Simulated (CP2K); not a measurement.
# The O K edge of thionyl fluoride in the gas phase

Thionyl fluoride (SOF₂) as a free molecule: its O 1s excitations, computed by linear-response time-dependent DFT in CP2K (PBE with 45 % exact exchange, aug-cc-pVTZ basis) at a relaxed geometry; the core level is corrected by the GW2X method. Each line is drawn as a Gaussian of 0.6 eV full width. The dashed line marks the ionisation threshold.

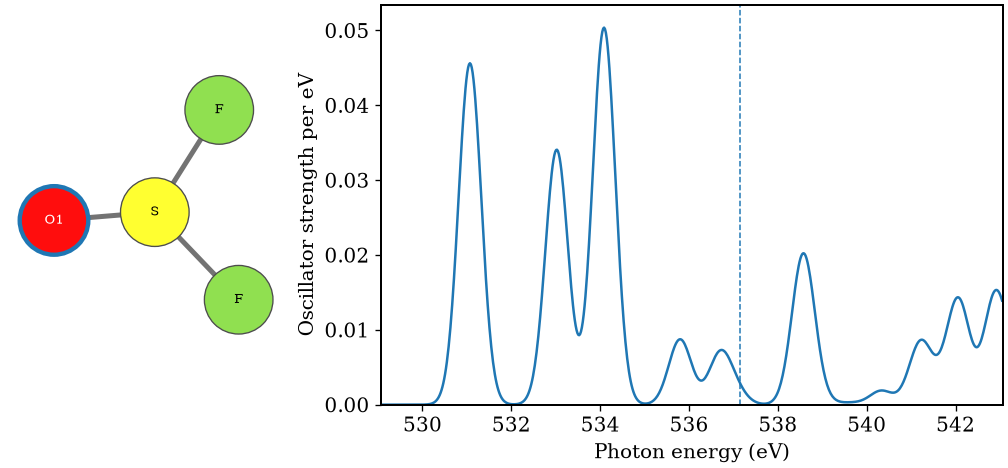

The first maximum lies at 531.1 eV, 6.1 eV below the threshold at 537.1 eV. Vibrations and relativity are left out; lines and thresholds can be off by up to about 3 eV. Lines above the threshold stand for a continuum and depend on the basis set.

The run (CP2K, core-level spectrum, PBEh(45%), all-electron, F2OS, 4 atoms, basis aug-cc-pVTZ) took 29 s on 2 threads of Arm Neoverse V1, shared host.
